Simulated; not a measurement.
# Zone-centre vibrations of MoS₂

A single layer of MoS₂ with a hexagonal cell, 3.1 Å from its lowest to its highest nuclei, a = 3.121 Å in the plane. Zone-centre modes computed with LDA by linear response (a plane-wave cutoff of 980 eV and 9 × 9 × 1 k-points). Each line is drawn with a width of 10 cm⁻¹, chosen for the plot; the lines are those of transverse modes.

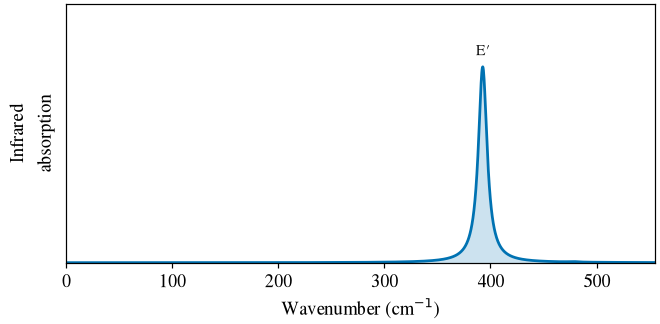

The primitive cell has three atoms, so there are 6 optical modes at the zone centre; they fall on four frequencies. Only the E′ mode at 392.7 cm⁻¹ shows in the infrared spectrum.

| frequency (cm⁻¹) | modes | symmetry | infrared (strongest = 100) |
| --- | --- | --- | --- |
| 290.1 | 2 | E″ | 0 |
| 392.7 | 2 | E′ | 100 |
| 411.7 | 1 | A1′ | 0 |
| 478.1 | 1 | A2″ | 0.3 |

Measured cost: 82 s on 8 threads of Arm Neoverse V1, shared host (DFPT phonons, LDA, MoS2, 3 atoms, k-mesh 9×9×1, cutoff 979.6 eV).
